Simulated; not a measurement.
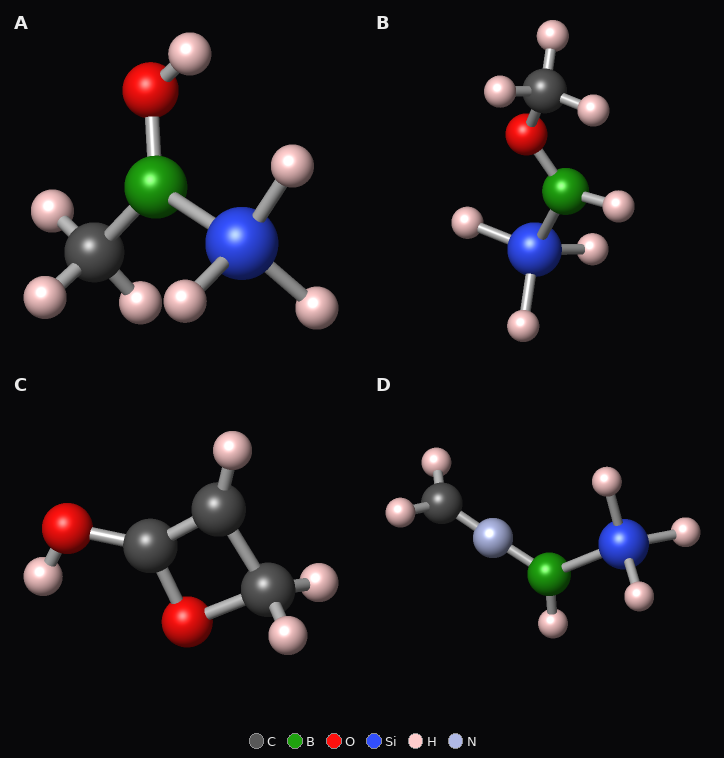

The picture comes from a calculation with the program.

> Match each picture to its SMILES.
(1) OC1=CCO1
(2) COB[SiH3]
(3) C=NB[SiH3]
(4) CB(O)[SiH3]

A is (4), B is (2), C is (1), D is (3).

Cost: 4 timed runs behind this took 17 to 80 s of wall time each, on 2 threads of Intel Xeon Platinum 8259CL or Intel Xeon Platinum 8488C. Shared hosts; development build.
